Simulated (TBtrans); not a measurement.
# Conductance against thickness: layers of Cu in Pt(100), on the host's sites

Runs of layers of Cu in Pt(100), on the host's sites, by LDA in SIESTA and TBtrans, SZP basis; each point is a run of its own. The atoms stand where they were built, without relaxation. Spin–orbit coupling is left out. Both spins are treated alike.

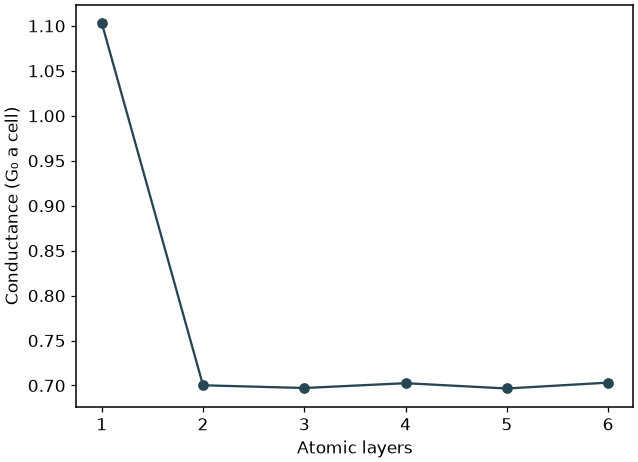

With one layer the conductance is 1.10 G₀ a cell, with six it is 0.703. It rises and falls from point to point rather than steadily; interference in the film and the limited mesh of k-points can both do that. In the plane the film is squeezed or stretched to the host's lattice.

Unless a measurement is named, the values are calculated.

Measured cost of this study's runs, whether or not they are used above (TBtrans, transmission, LDA, k-mesh 10×10×2, basis SZP, transverse mesh 18×18), all on 4 MPI ranks of Arm Neoverse V1, shared host:

| formula | atoms | wall time |
| --- | --- | --- |
| CuPt13 | 14 | 41 s |
| CuPt6 | 14 | 41 s |
| Cu3Pt13 | 16 | 42 s |
| CuPt3 | 16 | 41 s |
| Cu5Pt13 | 18 | 43 s |
| CuPt2 | 18 | 43 s |

Each time is that of one step. Some steps read the files of earlier runs, which need not all be listed here.
